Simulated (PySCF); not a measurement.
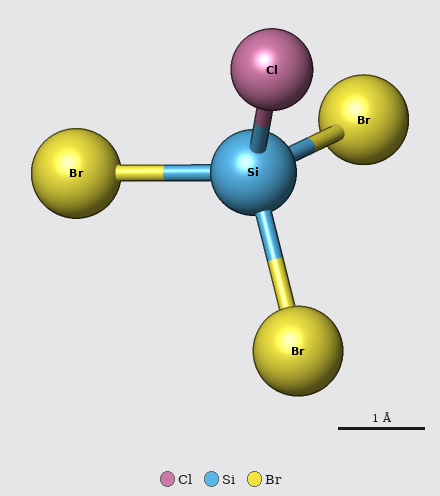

Figure 1. The structure as given in the input (ball-and-stick view, seen at a tilt). Bond lengths as drawn: Br–Si 2.20 Å and Cl–Si 2.01 Å.

**Geometry relaxation, with input and output: SiBr3Cl**

SiBr3Cl, SMILES Cl[Si](Br)(Br)Br, computed with B3LYP/pcSseg-1 tight geometry optimisation and Hessian, gas phase (PySCF 2.14.0).

**Input**
```
{"job": {"xc": "B3LYP", "basis": "pcSseg-1", "grid": 2, "temperatures": [300, 500], "kind": "geom"}, "charge": 0, "multiplicity": 1}
Cl    -0.540454     0.121450     2.008416
Si    -0.016662     0.007024     0.075908
Br    -1.265238    -1.432135    -1.031000
Br     2.076844    -0.633302    -0.175754
Br    -0.220001     1.948373    -0.946310
```

The first line tells a small driver script what to run in PySCF; the rest is the geometry in Å.

Machine: 1 CPU thread, shared host.

Run as:
```bash
OMP_NUM_THREADS=1 python <driver script> task.json out
```

**The program's output**
```
step   0  E = -230524.7170883 eV  max force = 1.08475
step   1  E = -230524.7676003 eV  max force = 0.35198
step   2  E = -230524.7812153 eV  max force = 0.05204
step   3  E = -230524.7813067 eV  max force = 0.00491
step   4  E = -230524.7813075 eV  max force = 0.00070
step   5  E = -230524.7813075 eV  max force = 0.00070
step   6  E = -230524.7813076 eV  max force = 0.00057
harmonic wavenumbers (cm-1): 95.5 95.9 152.2 155.8 155.9 277.0 489.9 490.0 568.0
```

**Trajectory as extended XYZ (Å, eV, eV/Å), 7 frames, from step=0 to step=6**
```
5
Properties=species:S:1:pos:R:3:forces:R:3 step=0 energy=-230524.71709
Cl   -0.5405    0.1215    2.0084   -0.2223   0.0477   0.8352
Si   -0.0167    0.0070    0.0759    0.2910  -0.0609  -1.0848
Br   -1.2652   -1.4321   -1.0310   -0.3068  -0.2713   0.0238
Br    2.0768   -0.6333   -0.1758    0.3402  -0.1118   0.1919
Br   -0.2200    1.9484   -0.9463   -0.1022   0.3963   0.0339
5
Properties=species:S:1:pos:R:3:forces:R:3 step=1 energy=-230524.76760
Cl   -0.5290    0.1180    1.9708    0.0368  -0.0049  -0.1417
Si    0.0096    0.0020   -0.0249   -0.0927   0.0167   0.3520
Br   -1.3321   -1.4822   -0.9965    0.1425   0.1140  -0.0448
Br    2.1337   -0.6528   -0.1084   -0.1397   0.0443  -0.1177
Br   -0.2476    2.0264   -0.9097    0.0531  -0.1701  -0.0478
5
Properties=species:S:1:pos:R:3:forces:R:3 step=2 energy=-230524.78122
Cl   -0.5360    0.1208    1.9946    0.0144  -0.0037  -0.0520
Si    0.0006    0.0037    0.0093   -0.0137   0.0042   0.0512
Br   -1.3074   -1.4658   -1.0121   -0.0064  -0.0040  -0.0001
Br    2.1147   -0.6471   -0.1355    0.0068  -0.0021   0.0018
Br   -0.2374    1.9998   -0.9250   -0.0011   0.0055  -0.0008
5
Properties=species:S:1:pos:R:3:forces:R:3 step=3 energy=-230524.78131
Cl   -0.5353    0.1201    1.9920   -0.0006   0.0009   0.0049
Si    0.0006    0.0038    0.0099    0.0010  -0.0011  -0.0047
Br   -1.3084   -1.4659   -1.0113    0.0001   0.0004   0.0004
Br    2.1153   -0.6469   -0.1345   -0.0008  -0.0005  -0.0006
Br   -0.2376    2.0002   -0.9248    0.0003   0.0003   0.0001
5
Properties=species:S:1:pos:R:3:forces:R:3 step=4 energy=-230524.78131
Cl   -0.5353    0.1204    1.9922    0.0004   0.0001   0.0001
Si    0.0005    0.0037    0.0098    0.0001   0.0003   0.0000
Br   -1.3082   -1.4660   -1.0115   -0.0007   0.0002   0.0004
Br    2.1152   -0.6470   -0.1346   -0.0001  -0.0005  -0.0005
Br   -0.2377    2.0003   -0.9247    0.0003  -0.0002  -0.0001
5
Properties=species:S:1:pos:R:3:forces:R:3 step=5 energy=-230524.78131
Cl   -0.5353    0.1204    1.9922    0.0004   0.0001   0.0001
Si    0.0005    0.0037    0.0098    0.0001   0.0003   0.0000
Br   -1.3082   -1.4660   -1.0115   -0.0007   0.0002   0.0004
Br    2.1152   -0.6470   -0.1346   -0.0001  -0.0005  -0.0005
Br   -0.2377    2.0003   -0.9247    0.0003  -0.0002  -0.0001
5
Properties=species:S:1:pos:R:3:forces:R:3 step=6 energy=-230524.78131
Cl   -0.5353    0.1203    1.9922    0.0005   0.0002   0.0001
Si    0.0005    0.0037    0.0098    0.0000   0.0000   0.0000
Br   -1.3083   -1.4659   -1.0114   -0.0006   0.0002   0.0004
Br    2.1152   -0.6470   -0.1346   -0.0002  -0.0005  -0.0005
Br   -0.2377    2.0003   -0.9247    0.0002   0.0000  -0.0001
```

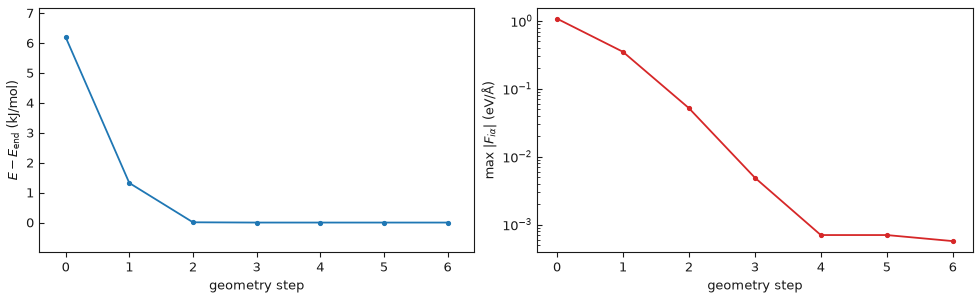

Figure 2. Progress of the relaxation, step by step (steps are counted from 0).

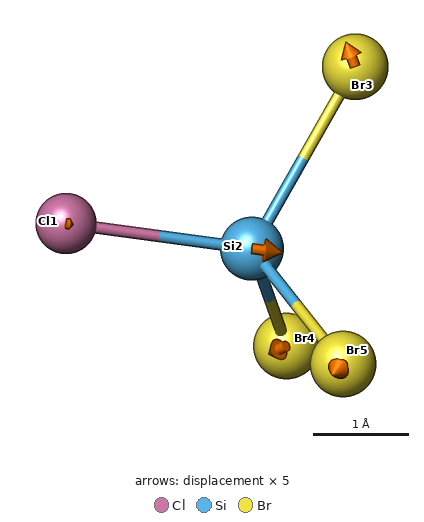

Figure 3. The starting structure with the displacements as orange arrows, magnified 5 times (ball-and-stick view, seen at an oblique angle). The two geometries are laid on each other by the best rigid fit. Over 6 geometry steps the energy falls by 6.20 kJ/mol. The largest force component goes from 1.1 to 0.00057 eV/Å. Si2 moves most after the best rigid fit: 0.068 Å. Largest moves by element: Si 0.068 Å, Br 0.059 Å, Cl 0.017 Å. Among the contacts that change: Cl1–Si2 2.006 → 2.057 Å, Si2–Br3 2.203 → 2.217 Å. Among the angles that change: Br3–Si2–Br4 106.9° → 109.8°, Cl1–Si2–Br3 111.9° → 109.1°. (Atoms are counted from 1 in the order of the input.)

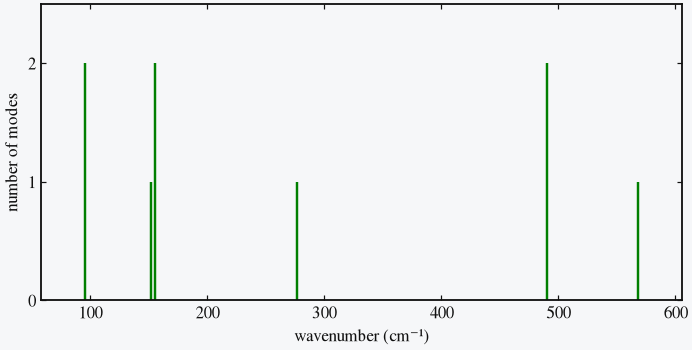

Figure 4. Harmonic vibrational wavenumbers from the force constants; neighbouring modes closer than 3 cm⁻¹ are counted in one stick. 9 modes from 96 to 568 cm⁻¹, none imaginary.

**Results in brief**

| quantity | value |
| --- | --- |
| outcome | converged |
| wavenumbers, lowest and highest | 96 and 568 cm⁻¹ |
| wall time | 14 min |
| peak memory | 0.84 GiB |

Hardware: one thread of Intel Xeon Platinum 8488C. The machine was shared with other jobs.
